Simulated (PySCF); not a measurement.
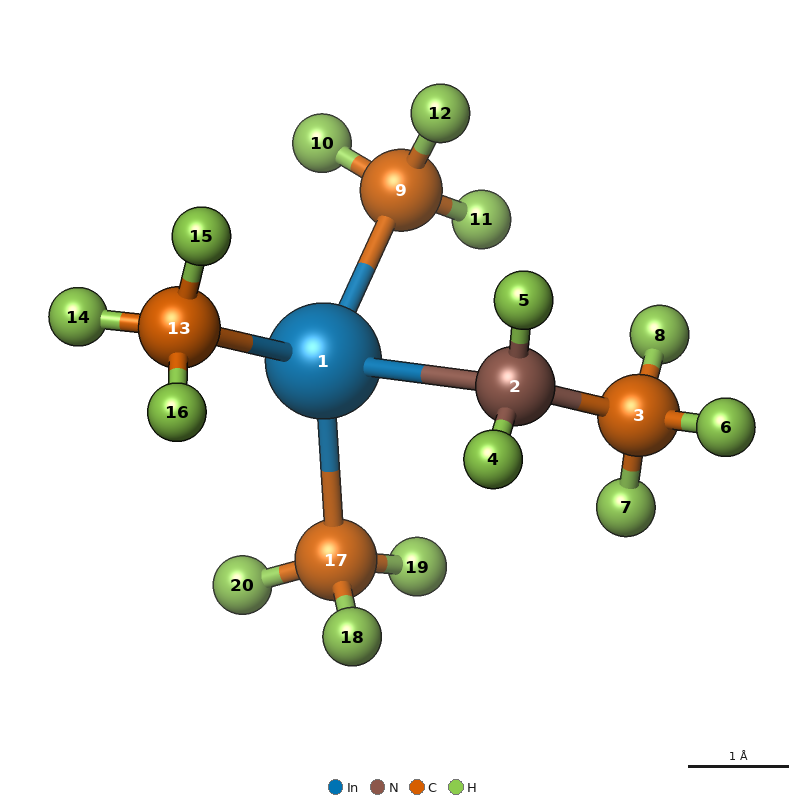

Atoms carry their numbers in the input. The geometry was computed by an optimisation with PBE0-D3(BJ)/def2-SVP. No frequency run is at hand to confirm it as a minimum.

**What is the geometry at C3?**

C3 has 4 neighbours (N2 at 1.46, H6 at 1.10, H7 at 1.10, H8 at 1.10 Å); the arrangement is tetrahedral.

**What is the geometry at C9?**

C9 has 4 neighbours (In1 at 2.19, H10 at 1.10, H11 at 1.10, H12 at 1.10 Å); the arrangement is tetrahedral.

**How are the neighbours of atom 2 arranged?**

N2 has 4 neighbours (In1 at 2.42, C3 at 1.46, H4 at 1.02, H5 at 1.02 Å); the arrangement is tetrahedral.

**What is the geometry at C17?**

C17 has 4 neighbours (In1 at 2.19, H18 at 1.10, H19 at 1.10, H20 at 1.10 Å); the arrangement is tetrahedral.

**What is the dihedral angle C9–In1–N2–C3?**

61° in size, that is gauche.

Cost: the PBE0-D3(BJ)/def2-SVP geometry optimisation behind this (20 atoms in its input) took 99 s on one thread of Arm Neoverse V2, with a peak memory of 0.69 GiB. The host was shared with other jobs.
